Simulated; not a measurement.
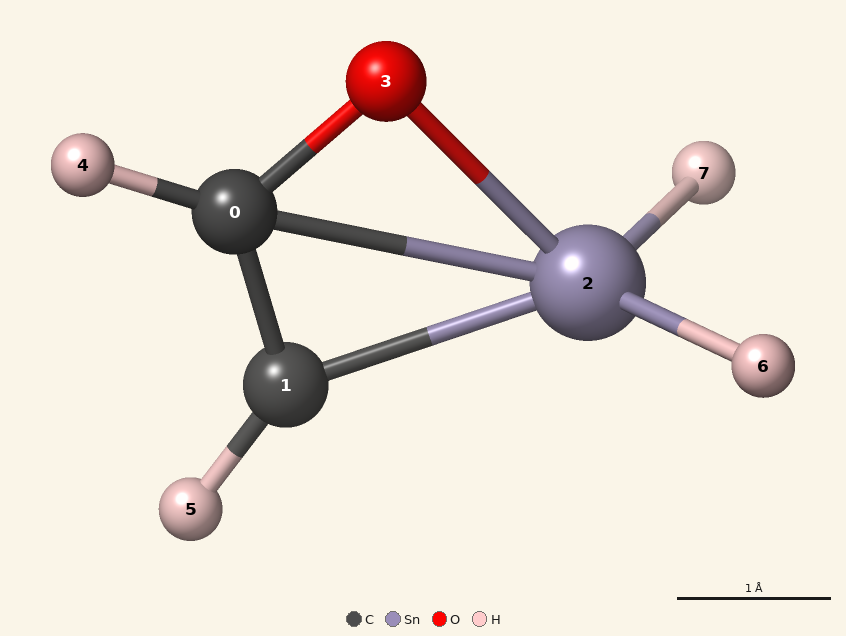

The picture shows the input geometry. Atoms are numbered from 0, in the order of the input.

Input:

```yaml
crystal:
  periodic: [false, false, false]
  atoms:
    - {symbol: C, position_ang: [-0.664845, 0.920601, -0.481575]}
    - {symbol: C, position_ang: [0.270111, 0.949786, 0.486191]}
    - {symbol: Sn, position_ang: [0.489250, -1.116886, 0.220291]}
    - {symbol: O, position_ang: [-0.928022, -0.275003, -1.036147]}
    - {symbol: H, position_ang: [-1.237300, 1.764026, -0.869482]}
    - {symbol: H, position_ang: [0.635562, 1.784933, 1.060275]}
    - {symbol: H, position_ang: [1.757153, -1.812568, -0.684320]}
    - {symbol: H, position_ang: [-0.229910, -2.272090, 1.248967]}
basis:
  gaussian: {orbitals: def2-SVP}
hamiltonian: {xc: {name: r2SCAN}}
md: {timestep: 1 fs, n_steps: 50, ensemble: nvt_langevin, temperature: 1000, initial_velocities: maxwell_boltzmann, friction: 0.01, seed: 698}
```

Command:

```sh
dft run in.yaml --threads 2 --pin off --events-out ev --progress --plain --max-ram 4352MiB
```

Output (its end):

```
mean field -10011.52713000 eV, -367.9168359708 hartree, gradient 1.8e-5 eV, S^2 0.000000; 1 other end points of the search recorded, 0 dependent functions left out
the calculation of the forces begins
reference -10011.52714096 eV, -367.9168363736 hartree; 23, 23 occupied and 65, 65 virtual orbitals, 982 factors
md step    50: t =    50.00 fs  T =   377.6 K  F+E_penalty+E_count = -10011.52713000 eV  E_kin = 0.390509 eV  (30 SCF iters)
Total energy: -10011.52714096 eV, -367.9168363736 hartree
Atom 0 at    -0.602228     0.698305    -0.598978 Å, force    -2.549504     5.040572    -2.219509 eV/Å
Atom 1 at     0.065902     0.949483     0.523725 Å, force     2.402483    -0.083172     1.836442 eV/Å
Atom 2 at     0.543573    -1.106022     0.232264 Å, force     0.805414    -1.929010     1.706635 eV/Å
Atom 3 at    -0.825504    -0.446318    -1.111198 Å, force    -0.414301    -2.709271    -1.142776 eV/Å
Atom 4 at    -1.126109     1.455871    -1.227297 Å, force     0.279909     0.595914     0.401488 eV/Å
Atom 5 at     0.694878     1.807121     0.914727 Å, force    -1.271936    -0.837447    -0.549325 eV/Å
Atom 6 at     1.957873    -1.578655    -0.513482 Å, force     0.715456    -0.101203    -0.425525 eV/Å
Atom 7 at    -0.201659    -2.567472     0.745041 Å, force     0.032479     0.023616     0.392570 eV/Å
Dipole moment:     0.391902    -0.038447     0.206742 e Å
```

The run converged.

Time and hardware: the run behind this (8 atoms in its input) took 1.8 min (wall time) on 2 threads of Arm Neoverse V2. The host was shared, so the time is rough. The program was a development build.
